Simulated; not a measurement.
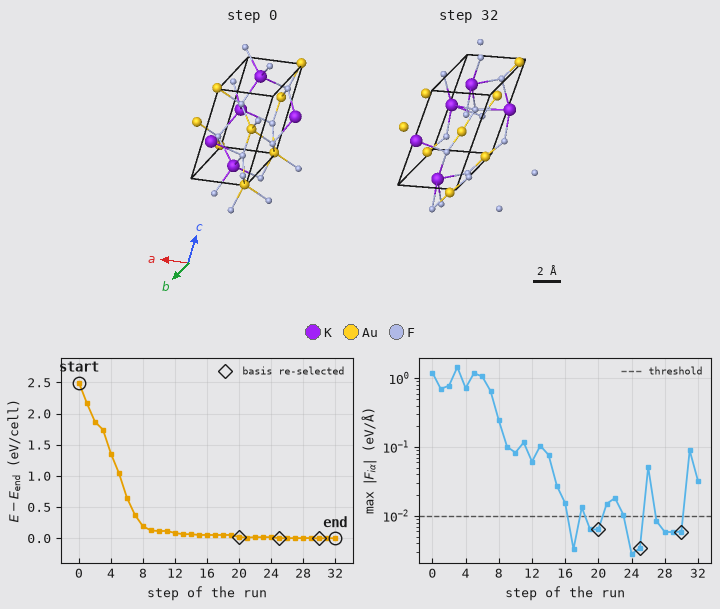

First and last geometry of a relaxation of solid KAuF$_{2}$ (built on the GaCuS2-122 type type), with the history of the run. Style: ball-and-stick. Shown: the cell of the calculation, reduced to other axes, from a free direction. Lengths and directions refer to the drawn axes.

Case: shaken.

Level of theory: DFT, PBEsol, plane waves, PAW.

Input
```yaml
crystal:
  lattice:
    - [-2.4646632176, 2.4332822367, 6.920461707]
    - [2.4183845305, -2.4245408267, 6.9011417763]
    - [2.4428733619, 2.4027509709, -6.9173922207]
  atoms:
    - { symbol: K, position: [0.5113886545, 0.4849126534, -0.0084629879] }
    - { symbol: K, position: [0.2410435701, 0.7222057732, 0.4837129368] }
    - { symbol: Au, position: [0.7692672173, 0.2301172301, 0.5201375394] }
    - { symbol: Au, position: [0.0120756446, -0.0093739441, 0.0164800104] }
    - { symbol: F, position: [0.8605163141, 0.946600691, 0.5650013648] }
    - { symbol: F, position: [0.0242237508, 0.5719680822, 0.8494529673] }
    - { symbol: F, position: [0.3765096493, 0.3151933553, 0.4278391569] }
    - { symbol: F, position: [0.7028984746, 0.1440546694, 0.1061632439] }
kpoints:
  mp_grid: { grid: [6, 6, 6] }
hamiltonian:
  xc: pbesol
scf:
  occupations: { method: fermi_dirac, width: 0.05 }
relax:
  f_tol: 0.01
  cell: {}
  max_steps: 120
output:
  write_density: true
  write_potential: true
  elf: true
  volumetric_format: npy
```

Command:
```bash
dft run input.yaml --threads 4 --pin off --max-ram 4608MiB --backend cpu --events-out ev --progress --plain --runs-dir out
```

What do the curves and the structures tell?

The run was cut off at its time limit before the relaxation converged, so the last structure is only a point on the way. After 29 accepted moves (32 points after the start) the energy has fallen by 2.497 eV per cell of the calculation. Largest force component: 1.2 eV/Å at the start, 0.032 eV/Å at the end. Pressure: 0.72 GPa at the start and −0.04 GPa at the end. At 3 points the geometry stayed and the basis and grid were re-selected for the new cell (energy shift of 36.2 meV per cell of the calculation at most each time). F5 moves most relative to the cell: 1.68 Å along [−2 −2 −1]. By element the largest moves are F 1.68 Å, K 1.30 Å, Au 1.16 Å. Cell: a 4.836 → 4.997 Å (+3.3 %), b 4.861 → 5.292 Å (+8.9 %), c 7.696 → 8.139 Å (+5.8 %), α 107.9° → 113.7°, β 108.2° → 111.7°, γ 90.5° → 83.6°. Volume +12.6 %. Some distances before and after: Au4–F5 2.376 → 4.792 Å, Au3–F7 2.245 → 4.297 Å, K1–F8 4.533 → 2.574 Å, K2–F5 4.258 → 2.657 Å. New bonds form, among them: K1–F8 (another periodic image) (4.53 → 2.57 Å), K2–F5 (4.26 → 2.66 Å). Bonds break, among them: Au3–F7 (2.25 → 4.30 Å), Au3–F8 (2.30 → 3.49 Å), Au4–F6 (2.29 → 3.62 Å), K1–F8 (2.61 → 3.95 Å). Bond angles that change, for instance: F7–Au4–F8 122.9° → 174.8°, F5–K2–F6 114.8° → 71.0°, K1–F7–Au4 83.0° → 125.2°. The space group stays P1 (No. 1). Cost: 15 min on 4 threads of Arm Neoverse V1, with other jobs on the host, peak memory 1.1 GiB.

```json
{"step": "0", "E − E(0), meV/atom": "0.00", "largest force component, eV/Å": "1.2053", "pressure, GPa": "0.72", "volume, Å³/atom": "20.308", "note": ""}
{"step": "1", "E − E(0), meV/atom": "-41.65", "largest force component, eV/Å": "0.7024", "pressure, GPa": "0.63", "volume, Å³/atom": "19.831", "note": ""}
{"step": "2", "E − E(0), meV/atom": "-78.48", "largest force component, eV/Å": "0.7809", "pressure, GPa": "-0.64", "volume, Å³/atom": "20.275", "note": ""}
{"step": "3", "E − E(0), meV/atom": "-94.32", "largest force component, eV/Å": "1.4544", "pressure, GPa": "-0.58", "volume, Å³/atom": "20.590", "note": ""}
{"step": "4", "E − E(0), meV/atom": "-142.65", "largest force component, eV/Å": "0.7204", "pressure, GPa": "-0.22", "volume, Å³/atom": "20.493", "note": ""}
{"step": "5", "E − E(0), meV/atom": "-181.79", "largest force component, eV/Å": "1.1848", "pressure, GPa": "0.44", "volume, Å³/atom": "20.444", "note": ""}
{"step": "6", "E − E(0), meV/atom": "-231.19", "largest force component, eV/Å": "1.0634", "pressure, GPa": "0.03", "volume, Å³/atom": "20.576", "note": ""}
{"step": "7", "E − E(0), meV/atom": "-265.50", "largest force component, eV/Å": "0.6550", "pressure, GPa": "-0.93", "volume, Å³/atom": "20.700", "note": ""}
{"step": "8", "E − E(0), meV/atom": "-288.19", "largest force component, eV/Å": "0.2442", "pressure, GPa": "-0.50", "volume, Å³/atom": "20.455", "note": ""}
{"step": "9", "E − E(0), meV/atom": "-296.32", "largest force component, eV/Å": "0.1011", "pressure, GPa": "0.10", "volume, Å³/atom": "20.437", "note": ""}
{"step": "10", "E − E(0), meV/atom": "-297.72", "largest force component, eV/Å": "0.0832", "pressure, GPa": "-0.08", "volume, Å³/atom": "20.752", "note": ""}
{"step": "11", "E − E(0), meV/atom": "-297.31", "largest force component, eV/Å": "0.1168", "pressure, GPa": "0.08", "volume, Å³/atom": "21.060", "note": ""}
{"step": "12", "E − E(0), meV/atom": "-301.60", "largest force component, eV/Å": "0.0614", "pressure, GPa": "-0.02", "volume, Å³/atom": "21.137", "note": ""}
{"step": "13", "E − E(0), meV/atom": "-303.79", "largest force component, eV/Å": "0.1047", "pressure, GPa": "0.04", "volume, Å³/atom": "21.204", "note": ""}
{"step": "15", "E − E(0), meV/atom": "-305.46", "largest force component, eV/Å": "0.0273", "pressure, GPa": "0.10", "volume, Å³/atom": "21.301", "note": ""}
{"step": "16", "E − E(0), meV/atom": "-305.44", "largest force component, eV/Å": "0.0153", "pressure, GPa": "-0.04", "volume, Å³/atom": "21.420", "note": ""}
{"step": "17", "E − E(0), meV/atom": "-305.49", "largest force component, eV/Å": "0.0033", "pressure, GPa": "0.01", "volume, Å³/atom": "21.414", "note": ""}
{"step": "18", "E − E(0), meV/atom": "-305.46", "largest force component, eV/Å": "0.0133", "pressure, GPa": "-0.01", "volume, Å³/atom": "21.429", "note": ""}
{"step": "19", "E − E(0), meV/atom": "-305.47", "largest force component, eV/Å": "0.0064", "pressure, GPa": "-0.01", "volume, Å³/atom": "21.427", "note": ""}
{"step": "20", "E − E(0), meV/atom": "-310.00", "largest force component, eV/Å": "0.0064", "pressure, GPa": "0.36", "volume, Å³/atom": "21.427", "note": "same geometry, new basis"}
{"step": "22", "E − E(0), meV/atom": "-310.00", "largest force component, eV/Å": "0.0182", "pressure, GPa": "0.05", "volume, Å³/atom": "22.159", "note": ""}
{"step": "23", "E − E(0), meV/atom": "-309.86", "largest force component, eV/Å": "0.0105", "pressure, GPa": "-0.02", "volume, Å³/atom": "22.240", "note": ""}
{"step": "24", "E − E(0), meV/atom": "-309.82", "largest force component, eV/Å": "0.0028", "pressure, GPa": "0.01", "volume, Å³/atom": "22.258", "note": ""}
{"step": "25", "E − E(0), meV/atom": "-312.03", "largest force component, eV/Å": "0.0034", "pressure, GPa": "0.06", "volume, Å³/atom": "22.258", "note": "same geometry, new basis"}
{"step": "26", "E − E(0), meV/atom": "-311.82", "largest force component, eV/Å": "0.0514", "pressure, GPa": "-0.09", "volume, Å³/atom": "22.450", "note": ""}
{"step": "27", "E − E(0), meV/atom": "-311.78", "largest force component, eV/Å": "0.0084", "pressure, GPa": "0.00", "volume, Å³/atom": "22.502", "note": ""}
{"step": "29", "E − E(0), meV/atom": "-311.63", "largest force component, eV/Å": "0.0058", "pressure, GPa": "0.00", "volume, Å³/atom": "22.586", "note": ""}
{"step": "30", "E − E(0), meV/atom": "-312.35", "largest force component, eV/Å": "0.0059", "pressure, GPa": "0.02", "volume, Å³/atom": "22.586", "note": "same geometry, new basis"}
{"step": "31", "E − E(0), meV/atom": "-311.85", "largest force component, eV/Å": "0.0898", "pressure, GPa": "-0.11", "volume, Å³/atom": "22.892", "note": ""}
{"step": "32", "E − E(0), meV/atom": "-312.08", "largest force component, eV/Å": "0.0324", "pressure, GPa": "-0.04", "volume, Å³/atom": "22.864", "note": ""}
```
